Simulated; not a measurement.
# Mg₃ZnO₄: crystal structure

Mg₃ZnO₄ in the monoclinic space group Pm, a = 5.036 Å, b = 3.243 Å, c = 5.592 Å and β = 90.0°. This is the relaxed structure, by LDA.

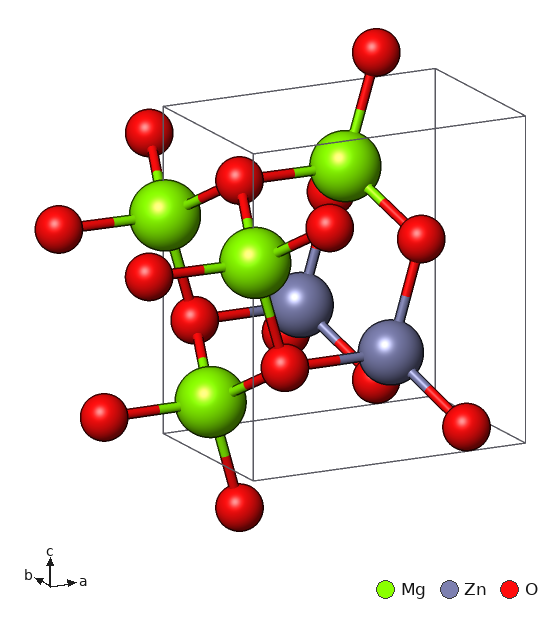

The frame is the conventional cell. Atoms beyond the cell are drawn where they complete the neighbours of those inside.

Around each Mg lie four O, at the corners of a tetrahedron, 1.94–1.97 Å away. Each Zn has four O neighbours, 1.95–1.96 Å away, at the corners of a tetrahedron. The MgO₄ tetrahedra share corners with one another. The ZnO₄ tetrahedra share corners with one another. The bonds link all atoms into one three-dimensional net.

With 1 formula unit in a cell of 91.3 Å³ the density is 3.68 g/cm³. This arrangement was built for the calculation; it isn't taken from a measured crystal.

The run (cell relaxation, LDA, Mg3ZnO4, 8 atoms, k-mesh 8×5×5, cutoff 420 eV) took 68 s on 4 threads of Arm Neoverse V1, shared host.
